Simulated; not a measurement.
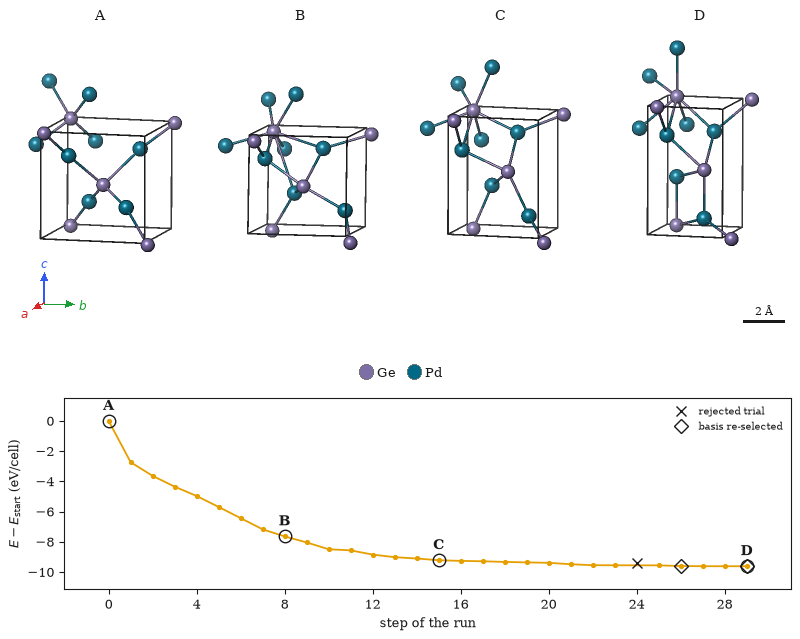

Frames of a relaxation of a crystal of GePd₂ (built on the cuprite_224 type) (coarse preliminary run), marked on the history of the run. The picture is a ball-and-stick view of the cell of the calculation, reduced to other axes, seen slightly off an axis. Lengths and directions refer to the drawn axes.

Computed with DFT PBE, scalar-relativistic, plane waves, PAW.

The input:
```yaml
crystal:
  lattice:
    - [5.372132169, 0.0330046178, 0.0119479458]
    - [0.0330046178, 5.1720041936, -0.0044066904]
    - [0.0119479458, -0.0044066904, 5.341457642]
  atoms:
    - { symbol: Ge, position: [-0.0107685843, -0.0296935536, -0.038960606] }
    - { symbol: Ge, position: [0.4559308033, 0.4871904256, 0.5239504176] }
    - { symbol: Pd, position: [0.2820494456, 0.2983128316, 0.2543165945] }
    - { symbol: Pd, position: [0.2583788103, 0.7274962592, 0.7210842994] }
    - { symbol: Pd, position: [0.7671801717, 0.7520001933, 0.238954211] }
    - { symbol: Pd, position: [0.7472293533, 0.2646938439, 0.8006550835] }
basis:
  ecutwfc: 420
kpoints:
  mp_grid: { grid: [4, 4, 4] }
hamiltonian:
  xc: pbe
scf:
  occupations: { method: gaussian, width: 0.1 }
output:
  forces: true
  stress: true
  eigenvalues: true
relax:
  adjacent_minimum: "off"
  f_tol: 0.015
  max_steps: 120
  cell: { stress_tol: 0.15 }
```

Command:
```bash
dft run input.yaml --threads 1 --pin off --max-ram 2560MiB --backend cpu --events-out ev --progress --plain --runs-dir out
```

> What happens along the run?

The largest move relative to the cell is that of Pd3, 1.13 Å roughly along [0 −1 −2]. Largest moves by element: Pd 1.13 Å, Ge 0.97 Å. The volume changes by −35.6 %, with a 5.172 → 3.849 Å (−25.6 %), b 5.341 → 3.849 Å (−27.9 %), c 5.372 → 6.455 Å (+20.2 %), α 90.3° → 90.0°, β 90.7° → 90.0°. Near-neighbour distances that change, for instance: Ge2–Pd4 5.920 → 2.806 Å, Ge1–Pd3 5.345 → 2.806 Å, Ge2–Pd5 4.401 → 2.547 Å, Ge2–Pd4 (another image) 4.592 → 2.807 Å. New bonds form: Ge1–Pd3 (4.11 → 2.81 Å), Ge1–Pd3 (4.43 → 2.81 Å), Ge1–Pd3 (5.35 → 2.81 Å), Ge1–Pd5 (4.20 → 2.55 Å). Bond angles that change, for instance: Ge1–Pd4–Ge2 172.7° → 104.2°, Ge1–Pd3–Ge2 167.3° → 104.1°, Ge1–Pd5–Ge2 172.3° → 115.4°. The space group (tolerance 0.01 Å) goes from P1 (No. 1) to P4/nmm (No. 129). After 26 accepted moves (29 points after the start) the energy has fallen by 9.610 eV per cell of the calculation. The largest force component goes from 9.4 to 0.005 eV/Å. The pressure goes from 11.45 to 0.00 GPa. The line search rejected the trial step at point 24 of the run. The SCF was repeated twice at an unchanged geometry on a basis and grid sized afresh for the cell, which shifted the energy by 44.1 meV per cell of the calculation at most. From step 0 to 8: Pd3 moves most (0.95 Å), volume −24.2 %, energy −7.637 eV per cell of the calculation. From step 8 to 15: Pd3 moves most (0.63 Å), volume −9.6 %, energy −1.577 eV per cell of the calculation. From step 15 to 29: Pd3 moves most (0.66 Å), volume −6.0 %, energy −0.396 eV per cell of the calculation.

```json
{"step": "0", "E − E(0), meV/atom": "0.00", "largest force component, eV/Å": "9.3737", "pressure, GPa": "11.45", "volume, Å³/atom": "24.734", "note": ""}
{"step": "1", "E − E(0), meV/atom": "-455.02", "largest force component, eV/Å": "1.9421", "pressure, GPa": "0.83", "volume, Å³/atom": "25.200", "note": ""}
{"step": "2", "E − E(0), meV/atom": "-605.53", "largest force component, eV/Å": "1.4962", "pressure, GPa": "-0.59", "volume, Å³/atom": "24.485", "note": ""}
{"step": "3", "E − E(0), meV/atom": "-724.38", "largest force component, eV/Å": "1.1894", "pressure, GPa": "-1.10", "volume, Å³/atom": "23.828", "note": ""}
{"step": "4", "E − E(0), meV/atom": "-827.06", "largest force component, eV/Å": "1.3459", "pressure, GPa": "-0.90", "volume, Å³/atom": "23.076", "note": ""}
{"step": "5", "E − E(0), meV/atom": "-948.10", "largest force component, eV/Å": "1.4510", "pressure, GPa": "-1.78", "volume, Å³/atom": "21.861", "note": ""}
{"step": "6", "E − E(0), meV/atom": "-1071.20", "largest force component, eV/Å": "1.3302", "pressure, GPa": "-1.98", "volume, Å³/atom": "20.486", "note": ""}
{"step": "7", "E − E(0), meV/atom": "-1194.82", "largest force component, eV/Å": "0.9234", "pressure, GPa": "-2.61", "volume, Å³/atom": "19.522", "note": ""}
{"step": "8", "E − E(0), meV/atom": "-1272.81", "largest force component, eV/Å": "0.7591", "pressure, GPa": "-1.48", "volume, Å³/atom": "18.759", "note": ""}
{"step": "9", "E − E(0), meV/atom": "-1339.21", "largest force component, eV/Å": "0.6722", "pressure, GPa": "-0.90", "volume, Å³/atom": "18.174", "note": ""}
{"step": "10", "E − E(0), meV/atom": "-1414.37", "largest force component, eV/Å": "0.6968", "pressure, GPa": "0.37", "volume, Å³/atom": "17.474", "note": ""}
{"step": "11", "E − E(0), meV/atom": "-1426.75", "largest force component, eV/Å": "0.7854", "pressure, GPa": "1.67", "volume, Å³/atom": "17.178", "note": ""}
{"step": "12", "E − E(0), meV/atom": "-1473.17", "largest force component, eV/Å": "0.3870", "pressure, GPa": "0.36", "volume, Å³/atom": "17.208", "note": ""}
{"step": "13", "E − E(0), meV/atom": "-1501.73", "largest force component, eV/Å": "0.2375", "pressure, GPa": "0.53", "volume, Å³/atom": "17.071", "note": ""}
{"step": "14", "E − E(0), meV/atom": "-1516.37", "largest force component, eV/Å": "0.4840", "pressure, GPa": "0.99", "volume, Å³/atom": "16.955", "note": ""}
{"step": "15", "E − E(0), meV/atom": "-1535.59", "largest force component, eV/Å": "0.1396", "pressure, GPa": "-0.34", "volume, Å³/atom": "16.955", "note": ""}
{"step": "16", "E − E(0), meV/atom": "-1542.75", "largest force component, eV/Å": "0.0826", "pressure, GPa": "0.20", "volume, Å³/atom": "16.740", "note": ""}
{"step": "17", "E − E(0), meV/atom": "-1546.83", "largest force component, eV/Å": "0.2777", "pressure, GPa": "-0.01", "volume, Å³/atom": "16.602", "note": ""}
{"step": "18", "E − E(0), meV/atom": "-1554.42", "largest force component, eV/Å": "0.4072", "pressure, GPa": "-0.91", "volume, Å³/atom": "16.271", "note": ""}
{"step": "19", "E − E(0), meV/atom": "-1559.25", "largest force component, eV/Å": "0.5454", "pressure, GPa": "-0.24", "volume, Å³/atom": "16.001", "note": ""}
{"step": "20", "E − E(0), meV/atom": "-1564.01", "largest force component, eV/Å": "0.4343", "pressure, GPa": "0.09", "volume, Å³/atom": "16.094", "note": ""}
{"step": "21", "E − E(0), meV/atom": "-1579.42", "largest force component, eV/Å": "0.2522", "pressure, GPa": "0.33", "volume, Å³/atom": "15.861", "note": ""}
{"step": "22", "E − E(0), meV/atom": "-1590.30", "largest force component, eV/Å": "0.1156", "pressure, GPa": "1.17", "volume, Å³/atom": "15.721", "note": ""}
{"step": "23", "E − E(0), meV/atom": "-1591.06", "largest force component, eV/Å": "0.0446", "pressure, GPa": "-1.23", "volume, Å³/atom": "16.045", "note": ""}
{"step": "24", "E − E(0), meV/atom": "-1568.94", "largest force component, eV/Å": "0.7979", "pressure, GPa": "-1.51", "volume, Å³/atom": "15.958", "note": "rejected"}
{"step": "25", "E − E(0), meV/atom": "-1592.15", "largest force component, eV/Å": "0.0147", "pressure, GPa": "-0.08", "volume, Å³/atom": "15.890", "note": ""}
{"step": "26", "E − E(0), meV/atom": "-1599.50", "largest force component, eV/Å": "0.0155", "pressure, GPa": "0.82", "volume, Å³/atom": "15.890", "note": "same geometry, new basis"}
{"step": "27", "E − E(0), meV/atom": "-1601.43", "largest force component, eV/Å": "0.0306", "pressure, GPa": "0.19", "volume, Å³/atom": "15.924", "note": ""}
{"step": "28", "E − E(0), meV/atom": "-1601.59", "largest force component, eV/Å": "0.0050", "pressure, GPa": "0.00", "volume, Å³/atom": "15.936", "note": ""}
{"step": "29", "E − E(0), meV/atom": "-1601.62", "largest force component, eV/Å": "0.0050", "pressure, GPa": "0.00", "volume, Å³/atom": "15.936", "note": "same geometry, new basis"}
```

Run time: the PBE cell relaxation behind this (6 atoms in its input) took 15 min of wall time on one thread of Intel Xeon Platinum 8259CL (Skylake/Cascade Lake), with a peak memory of 0.57 GiB. The host was shared, and the program was a development build.
